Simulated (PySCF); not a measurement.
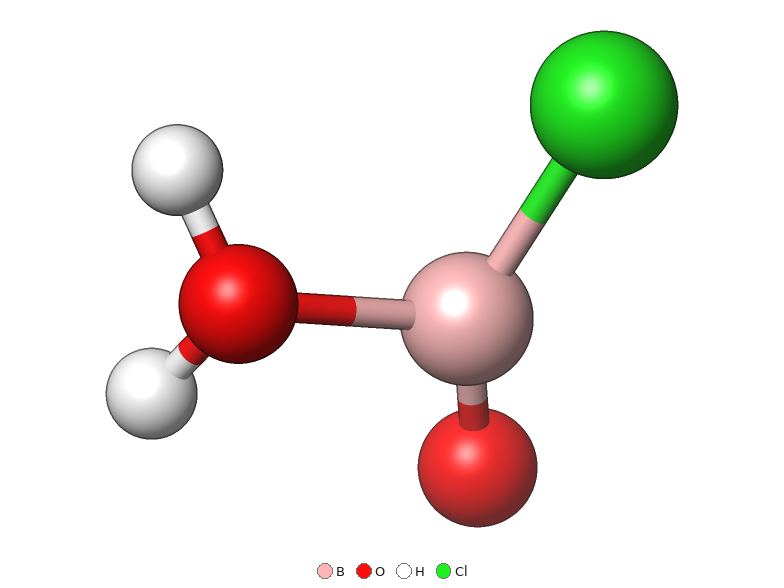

A ball-and-stick model of a molecule.

Computed geometry: PBE0-D4/def2-TZVP optimisation. No frequency run is at hand to confirm it as a minimum.

### Count the atoms of each element.

BClH2O2, 6 atoms: 1 boron, 1 chlorine, 2 hydrogen and 2 oxygen.

### Count the bonded pairs by element.

2 B–O, 2 O–H, 1 B–Cl. Sticks follow a distance rule.

### Give the symmetry (Schoenflies symbol).

C1.

### How many sets of symmetry-equivalent atoms are there?

6: 1 B, 1 O, 1 O, 1 H, 1 Cl, 1 H.

The PBE0-D4/def2-TZVP run behind this (6 atoms in its input) took 2 min of wall time on 4 threads of Arm Neoverse V1. The host was shared with other jobs.
